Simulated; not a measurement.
Yb: single-point calculation

System: Yb (Pm-3m, 1 atom in the cell).
Method: DFT, PBE, all-electron PAW with datasets made for the crystal, scalar-relativistic, no spin polarisation.

Its volume is 0.40 times that of the source entry. It belongs to a series of runs on one base structure; here: volume scaled by 0.4, crystal datasets.

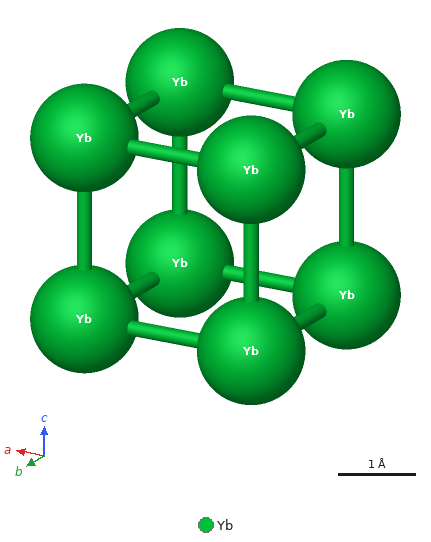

**Figure 1.** The structure as given in the input (ball-and-stick view of the cell of the calculation, seen at an oblique angle). An atom can appear more than once, as a periodic image. Near neighbours in the periodic cell (some may lie outside the picture): Yb has 6 Yb at 2.50 Å.

## The input
```yaml
crystal:
  lattice:
    - [2.4986670421, 0.0, 0.0]
    - [0.0, 2.4986670421, 0.0]
    - [0.0, 0.0, 2.4986670421]
  atoms:
    - { symbol: Yb, position: [0.0, 0.0, 0.0] }
kpoints:
  mp_grid: { grid: [13, 13, 13] }
scf:
  occupations: { method: fermi_dirac, width: 0.1 }
hamiltonian:
  xc: pbe
  pseudopotentials: { kind: all_electron, datasets: crystal }
output:
  forces: true
  stress: true
  eigenvalues: true
```

Run on 1 thread of Arm Neoverse V1, 112 GiB of memory available, shared host.

Command:
```bash
dft run input.yaml --threads 1 --pin off --max-ram 3072MiB --backend cpu --events-out ev --progress --plain --runs-dir out
```

## The program's output
```
hamiltonian.pseudopotentials.datasets: crystal makes datasets for this crystal and solves the spheres of its atoms anew in each pass: cutoff 420.0 eV, the density's 1680.0 eV; recipe ff21ec3b6aef.33, for an error of 0.50 meV an atom under PBE, 0.5 meV for the cell; an energy difference from a run of another recipe may be off by several times the error for the cell, under r2SCAN by more, where some 0.1 meV an atom stays at smaller errors; Yb in spheres of 1.249 Å, 24 of its electrons in bands
Engine: dft, aarch64-unknown-linux-gnu
Pseudopotentials: kind: all_electron
Pseudopotential: Yb, paw, valence charge 24, recommended cutoff 420 eV (normal), crystal/all_electron/pbe/scalar/gaussian/Yb, Koelling and Harmon's equation, gaussian nucleus
Functional definition: PBE
  parameter kappa = 0.804
  parameter beta = 0.06672455060314922
  exchange = pbe_x(kappa = kappa, mu = beta*pi^2/3)
  correlation = pbe_c(beta = beta)
Crystal: 1 atoms, lattice volume = 15.600 Å³
Basis set: ecut = 420 eV, 305 PW (Γ), exchange–correlation on 36×36×36 points (8 copies of the dense FFT grid, shifted against one another)
Bands: 16, of which v1, the nominal top of the filled ones, is band 12 counted from 1 (11 counted from 0)
Symmetry: 48 space group operations
Space group: Pm-3m (ITA 221), of the structure as read, at distance tolerance 2.5e-5 Å
k-points: 84 of 2197
Non-local potential: Yb, projectors of the file, l = 0: 2, l = 1: 2, l = 2: 1, l = 3: 2
PAW form: soft (Blöchl's): semilocal exchange-correlation on the pseudo side does not see the compensation charge
PAW one-centre angular grid: Yb, 590 points (default); XC on its mesh's 1795 points in the sphere
Initial density: superposition of atomic densities (neutral atoms: chi_scale 0, normalization atom)
Initial wavefunctions: pseudopotential atomic-orbital guess
Functional: x = pbe(κ = 0.804, μ = 0.2195149727645171), c = pbe(β = 0.06672455060314922)
iter 1 solved again at ethr=1.00e-1 eV; its pass at ethr=1.00e-1 eV (dr2=3.18e1 eV) is discarded
SCF iter   1: F=—  HF=-382544.867735 eV  |F-HF|=—  |Δ(HF+E_count)|=         —  Δρ=5.02e-1  dr2=3.22e1  ethr=1.00e-1  ⟨swp⟩=2.1  Hψ=7309  notcnv=0
preconditioner: auto → none  [metal: Δε(μ)=0.007 eV  Ē_g=11.671 eV  σ=0.100 eV  W_gap=0.02  n_scr=6 (ndim 8)  ℏωp=44.1 eV  f_vac=0.000  D(μ)=6.09/eV (n_scr^D=170)  sad-step TF]
SCF iter   2: F=—  HF=-382562.726059 eV  |F-HF|=—  |Δ(HF+E_count)|=    1.79e1  Δρ=3.66e-1  dr2=1.39e1  ethr=1.00e-1  ⟨swp⟩=3.0  Hψ=3730  notcnv=0
SCF iter   3: F=—  HF=-382546.909210 eV  |F-HF|=—  |Δ(HF+E_count)|=    1.58e1  Δρ=2.60e-1  dr2=7.48e0  ethr=5.80e-2  ⟨swp⟩=3.0  Hψ=2969  notcnv=0
iter 4 solved again at ethr=2.34e-3 eV; its pass at ethr=3.12e-2 eV (dr2=5.61e-1 eV) is discarded
SCF iter   4: F=—  HF=-382540.477976 eV  |F-HF|=—  |Δ(HF+E_count)|=    6.43e0  Δρ=7.01e-2  dr2=5.64e-1  ethr=2.34e-3  ⟨swp⟩=2.1  Hψ=5796  notcnv=0
SCF iter   5: F=—  HF=-382540.367442 eV  |F-HF|=—  |Δ(HF+E_count)|=   1.11e-1  Δρ=1.66e-2  dr2=3.71e-2  ethr=2.34e-3  ⟨swp⟩=3.0  Hψ=3091  notcnv=0
SCF iter   6: F=—  HF=-382540.363853 eV  |F-HF|=—  |Δ(HF+E_count)|=   3.59e-3  Δρ=1.00e-2  dr2=1.27e-2  ethr=1.54e-4  ⟨swp⟩=3.0  Hψ=3701  notcnv=0  defer=2
SCF iter   7: F=—  HF=-382540.361623 eV  |F-HF|=—  |Δ(HF+E_count)|=   2.23e-3  Δρ=2.22e-3  dr2=5.77e-4  ethr=5.28e-5  ⟨swp⟩=2.0  Hψ=2398  notcnv=0
the run starts again with another attempt (closed shells solved on their sites where possible, otherwise among the bands; 1.35 times the cutoff; recipe e91c3e66d301.33; cutoff 567.0 eV, the density's 2268.0 eV; 93 passes left). Why: plane waves from the cutoff to 1.5 times it account for -4.1e-3 eV an atom, more than the datasets bear (hamiltonian.pseudopotentials.dataset_attempts: first makes no other)
Basis set: ecut = 567 eV, 461 PW (Γ), exchange–correlation on 40×40×40 points (8 copies of the dense FFT grid, shifted against one another)
iter 1 solved again at ethr=1.00e-1 eV; its pass at ethr=1.00e-1 eV (dr2=3.18e1 eV) is discarded
SCF iter   1: F=—  HF=-382544.868912 eV  |F-HF|=—  |Δ(HF+E_count)|=         —  Δρ=5.02e-1  dr2=3.22e1  ethr=1.00e-1  ⟨swp⟩=2.0  Hψ=7331  notcnv=0
preconditioner: auto → none  [metal: Δε(μ)=0.007 eV  Ē_g=11.680 eV  σ=0.100 eV  W_gap=0.02  n_scr=6 (ndim 8)  ℏωp=44.1 eV  f_vac=0.000  D(μ)=6.09/eV (n_scr^D=170)  sad-step TF]
SCF iter   2: F=—  HF=-382562.893148 eV  |F-HF|=—  |Δ(HF+E_count)|=    1.80e1  Δρ=3.69e-1  dr2=1.40e1  ethr=1.00e-1  ⟨swp⟩=3.0  Hψ=3734  notcnv=0
SCF iter   3: F=—  HF=-382546.994490 eV  |F-HF|=—  |Δ(HF+E_count)|=    1.59e1  Δρ=2.62e-1  dr2=7.55e0  ethr=5.85e-2  ⟨swp⟩=3.0  Hψ=2980  notcnv=0
iter 4 solved again at ethr=2.28e-3 eV; its pass at ethr=3.15e-2 eV (dr2=5.48e-1 eV) is discarded
SCF iter   4: F=—  HF=-382540.476570 eV  |F-HF|=—  |Δ(HF+E_count)|=    6.52e0  Δρ=6.94e-2  dr2=5.52e-1  ethr=2.28e-3  ⟨swp⟩=2.0  Hψ=5802  notcnv=0  defer=2
SCF iter   5: F=—  HF=-382540.370516 eV  |F-HF|=—  |Δ(HF+E_count)|=   1.06e-1  Δρ=1.61e-2  dr2=3.48e-2  ethr=2.28e-3  ⟨swp⟩=3.0  Hψ=3092  notcnv=0  defer=2
SCF iter   6: F=—  HF=-382540.367876 eV  |F-HF|=—  |Δ(HF+E_count)|=   2.64e-3  Δρ=1.02e-2  dr2=1.31e-2  ethr=1.45e-4  ⟨swp⟩=3.0  Hψ=3738  notcnv=0  defer=2
SCF iter   7: F=—  HF=-382540.365560 eV  |F-HF|=—  |Δ(HF+E_count)|=   2.32e-3  Δρ=2.29e-3  dr2=6.17e-4  ethr=5.44e-5  ⟨swp⟩=2.0  Hψ=2398  notcnv=0
SCF iter   8: F=—  HF=-382540.366642 eV  |F-HF|=—  |Δ(HF+E_count)|=   1.08e-3  Δρ=1.04e-3  dr2=1.32e-4  ethr=2.57e-6  ⟨swp⟩=2.9  Hψ=3309  notcnv=0
SCF iter   9: F=—  HF=-382540.366639 eV  |F-HF|=—  |Δ(HF+E_count)|=   3.46e-6  Δρ=4.04e-4  dr2=1.07e-5  ethr=5.52e-7  ⟨swp⟩=3.0  Hψ=2752  notcnv=0
SCF iter  10: F=—  HF=-382540.366633 eV  |F-HF|=—  |Δ(HF+E_count)|=   6.31e-6  Δρ=3.47e-4  dr2=1.77e-5  ethr=4.44e-8  ⟨swp⟩=3.0  Hψ=3052  notcnv=0
SCF iter  11: F=—  HF=-382540.366561 eV  |F-HF|=—  |Δ(HF+E_count)|=   7.20e-5  Δρ=8.33e-5  dr2=9.56e-7  ethr=4.44e-8  ⟨swp⟩=2.9  Hψ=2529  notcnv=0
SCF iter  12: F=—  HF=-382540.366561 eV  |F-HF|=—  |Δ(HF+E_count)|=   3.87e-8  Δρ=4.49e-5  dr2=2.47e-7  ethr=3.99e-9  ⟨swp⟩=2.9  Hψ=2540  notcnv=0
SCF iter  13: F=-382540.366560 eV  HF=-382540.366560 eV  |F-HF|=1.75e-10  |Δ(HF+E_count)|=   6.02e-8  Δρ=1.58e-6  dr2=2.44e-10  ethr=1.03e-9  ⟨swp⟩=2.9  Hψ=2578  notcnv=0
SCF 1 converged in 13 iterations: F = -382540.366563 eV  dr2 = 2.44e-10
  Residual-converged pass: ⟨swp⟩=4.2  Hψ=3984  notcnv=0  max |occ|·‖R‖ = 3.7e-6 eV (tolerance 3.7e-6 eV)  dr2=4.16e-10  dr2_onsite=2.96e-10  max |Δocc| = 1.0e-9
  greatest PAW one-centre occupation: 0.988 electrons in one spin orbital (limit 2), on the Yb atom at site 0 (counted from 0), in its partial waves of l = 0
SCF converged after 13 iterations
Free energy (F): -382540.366563 eV
Harris-Foulkes:  -382540.366563 eV  (|F-HF|=1.75e-10)
Internal energy: -382540.332274 eV  (E = F + TS)
E sigma→0 (E₀):  -382540.349419 eV
Entropy (-TS):   -0.034289 eV (-34.289 meV/atom)
Past the cutoff: the bands carry plane waves up to 1.75 times it, of which those up to 1.5 times it add -0.000685 eV an atom, each by itself; the spheres take 0.000247 eV an atom off the energy for waves past 1.75 times it
By the cutoff:   a pressure is off by up to 0.007 GPa (1.2 times the spheres' own share and the shells' term, over an atom's volume, and 0.004 GPa: a bound that held against runs at twice the plane waves)
Past the cutoffs: a stress includes 0.0009 GPa for waves and charges beyond them, in addition to the slope of what the spheres take
In the spheres:  the bands' charges fall short by 3.8e-7 e at most (sound up to 1e-3)
Fermi energy:    28.597640 eV
--- Per-component energies (eV) ---
  E_band       = 417.599364
  E_kinetic    = 325.690330
  E_local      = -3326.923324  (includes V_loc(G=0)·N_el)
  E_nonlocal   = -571.556704
  E_hartree    = 1703.626322
  E_xc         = -121.723805
  E_vxc        = -158.327229  (∫ρ·V_xc dr)
  E_paw        = -388268.054376  (= ΣΔE_a)
  E_vpaw       = -11686.277852  (= ΣTr[D̂ρ^β])
  E_ewald      = -4709.130994
  E_smearing   = -0.034289  (= −TS)
  E_closure    = 12427.740277  (closes the sum)
  Σ components = -382540.366563   (vs F -382540.366563, Δ=0.00e0)
  The terms above E_closure are by the made datasets' own strengths, without shells solved beside the bands.
--- Forces (eV/Å), atoms counted from 1 ---
  atom   1  Yb    -0.00000000    -0.00000000     0.00000000
  max |Σ_I F_I| component: 2.47e-32 eV/Å
--- Stress (GPa, compression-positive) ---
       72.137877      -0.000000       0.000000
       -0.000000      72.137877       0.000000
        0.000000       0.000000      72.137877
  P = ⅓ Tr σ = 72.1379 GPa (721.379 kbar)
--- Band table (eV; the first three rows and the last of 84) ---
  k-point 0: bands = ["-23.9472", "6.0787", "6.0787", "6.0787", "23.0927", "27.4265", "27.4265", "27.4321", "27.4321", "27.4321", "27.6629", "27.6629", "27.6629", "27.8618", "42.0863"]
  k-point 1: bands = ["-23.9168", "5.7457", "6.1061", "6.1061", "23.3943", "27.2771", "27.3462", "27.4425", "27.4425", "27.6488", "27.6707", "27.6707", "27.8556", "28.1212", "41.2535"]
  k-point 2: bands = ["-23.8315", "4.8936", "6.1828", "6.1828", "24.1141", "27.1770", "27.3073", "27.4702", "27.4702", "27.6964", "27.6964", "27.8385", "27.9414", "29.2631", "39.5674"]
  k-point 83: bands = ["-22.3569", "3.1219", "3.1326", "3.1326", "26.4845", "26.7790", "26.7790", "27.1705", "27.5336", "27.5336", "27.5949", "27.8509", "27.9352", "27.9352", "36.8568"]
```

## Key numbers

```tsv
quantity	value
outcome	converged
space group (tolerance 0.01 Å)	Pm-3m (221)
electrons in bands (core shells apart)	24
free energy	−382540.3666 eV
Fermi energy	28.598 eV
pressure	72.14 GPa
largest force (length of the vector)	under 0.001 eV/Å
wall time	14 s
peak memory	0.42 GiB
```

## Remarks

The cell is under a pressure of 72 GPa at this level, so it is not at its equilibrium volume.
